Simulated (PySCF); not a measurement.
Single-point calculation, with input and output: BI₂ (charge +1)

The run: single-point calculation of BI₂, charge +1. Method and program: UHF/crenbl, tda (PySCF 2.14.0).

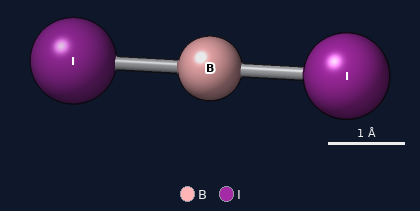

**Figure 1.** The structure as given in the input (ball-and-stick view, seen at a tilt).

### Summary

```json
{"quantity": "outcome", "value": "converged"}
{"quantity": "SCF energy", "value": "−221.262624 hartree"}
{"quantity": "hardware", "value": "1 CPU thread, shared host"}
{"quantity": "wall time", "value": "13 s"}
```

### Input
```python
from pyscf import gto, scf, tdscf

mol = gto.M(
    atom='B 0 0 0; I 1.8292 0 0; I -1.8292 0 0',
    basis='crenbl',
    ecp={'B': 'crenbl', 'I': 'crenbl'},
    charge=1,
    spin=0,
    verbose=3,
)
mf = scf.UHF(mol)
mf.kernel()
td = tdscf.TDA(mf)
td.nstates = 8
td.kernel()
td.analyze(verbose=3)
mf.dip_moment()
print('orbital energies (hartree):', [e[max(0, n-3):n+3].round(4) for e, n in zip(mf.mo_energy, mol.nelec)])
```

Command:
```bash
OMP_NUM_THREADS=1 python input.py
```

### Output
```
converged SCF energy = -221.262623590307  <S^2> = 2.7980462e-10  2S+1 = 1
Excitation energies (eV)
[4.69166308 5.08866779 5.08866779 5.49204249 5.49214431 5.58555747
 5.58555747 7.85437158]

** Excitation energies and oscillator strengths **
Excited State   1:      4.69166 eV    264.26 nm  f=0.0000
Excited State   2:      5.08867 eV    243.65 nm  f=0.0000
Excited State   3:      5.08867 eV    243.65 nm  f=0.0000
Excited State   4:      5.49204 eV    225.75 nm  f=0.0000
Excited State   5:      5.49214 eV    225.75 nm  f=0.0000
Excited State   6:      5.58556 eV    221.97 nm  f=0.0000
Excited State   7:      5.58556 eV    221.97 nm  f=0.0000
Excited State   8:      7.85437 eV    157.85 nm  f=1.7952

WARN: System has nonzero charge 1; the dipole moment is origin-dependent.
Location of origin: [0. 0. 0.]

Dipole moment(X, Y, Z, Debye):  0.00000,  0.00000,  0.00000
orbital energies (hartree): [array([-0.6788, -0.5946, -0.5946, -0.162 , -0.162 , -0.0532]), array([-0.6788, -0.5946, -0.5946, -0.162 , -0.162 , -0.0532])]
```

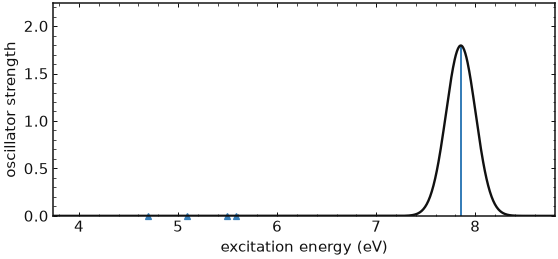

**Figure 2.** Computed excitations as sticks (degenerate states added up, dark ones marked on the axis), with a Gaussian envelope of 0.35 eV full width at half maximum, scaled to the tallest. Of the 8 states the lowest lies at 4.69 eV (f = 0.000); the strongest line is at 7.85 eV, or 158 nm (f = 1.795).
